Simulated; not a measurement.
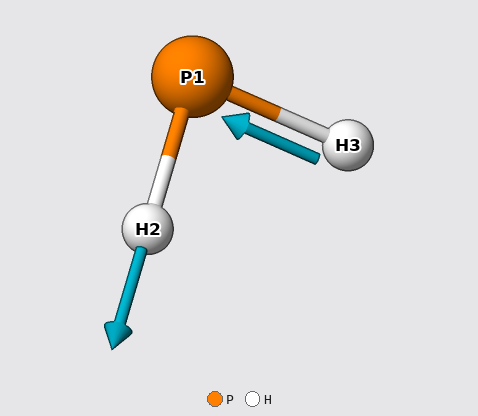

The arrows show one normal mode. Charge 0, doublet. Harmonic vibrations computed with UKS PBE0-D4/def2-TZVP at a stationary point of the same level.

What kind of motion is it?

Mostly out-of-phase stretching of 2 P–H bonds.

Estimate its harmonic wavenumber.

2402 cm⁻¹; it is mode 3 of 3 counted from the lowest.

Timing: the PBE0-D4/def2-TZVP vibrational analysis behind this (3 atoms in its input) took 4.5 s (wall time) on 4 threads of Intel Xeon at 2.5 GHz. The host was shared with other jobs. The program was a development build.
